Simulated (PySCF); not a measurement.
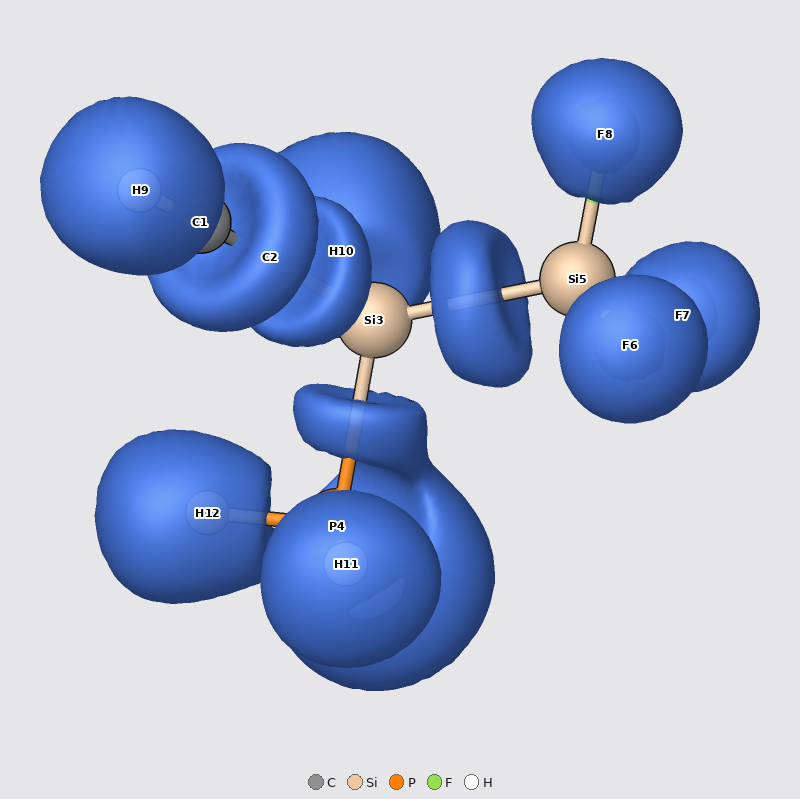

Figure 1: C₂H₄F₃PSi₂. Isosurface of the electron localisation function at 0.75 (blue), seen at a tilt. Core shells and regions of very low density are left out.

Geometry: GFN2-xTB.

The calculation used wB97X-D/def2-SVPD, SCF density, gas phase (PySCF 2.14.0).

```xyz
12

C     0.3364    2.6041    0.8715
C     0.1088    1.5987    0.2490
Si   -0.3320    0.0361   -0.6513
P    -2.3344   -0.7780   -0.0182
Si    1.3830   -1.4393   -0.3391
F     1.6866   -1.9363    1.1410
F     1.2742   -2.8086   -1.1395
F     2.7952   -0.8861   -0.8133
H     0.5494    3.4874    1.4033
H    -0.4593    0.3969   -2.0756
H    -2.0680   -0.7435    1.3429
H    -2.9387    0.4679    0.0034
```

### Identify the bonds, lone pairs and shells in this picture.

The surface consists of one region between bonded C–C atoms (shared pairs), one region between bonded C–Si atoms (shared pairs), one region between bonded Si–Si atoms (shared pairs), two regions around hydrogen nuclei, three regions wrapped around F (its lone pairs, merged into a ring or cap) and one joined region spread over several atoms (H, P), in which their bonds and any lone pairs are merged.

Values along some short contacts:
C–C (1.20 Å): the ELF peaks at about 0.85 between the atoms; a short, multiple covalent bond. Si–F (1.59 Å): the ELF peaks at about 0.85 in the valence shell of F, 0.5 Å from its nucleus, and is about 0.45 at the midpoint.

Time and hardware: the TDDFT wB97X-D/def2-SVPD run behind this (12 atoms in its input) took 97 s (wall time) on one thread of Arm Neoverse N1, with a peak memory of 0.89 GiB. The host was shared with other jobs.
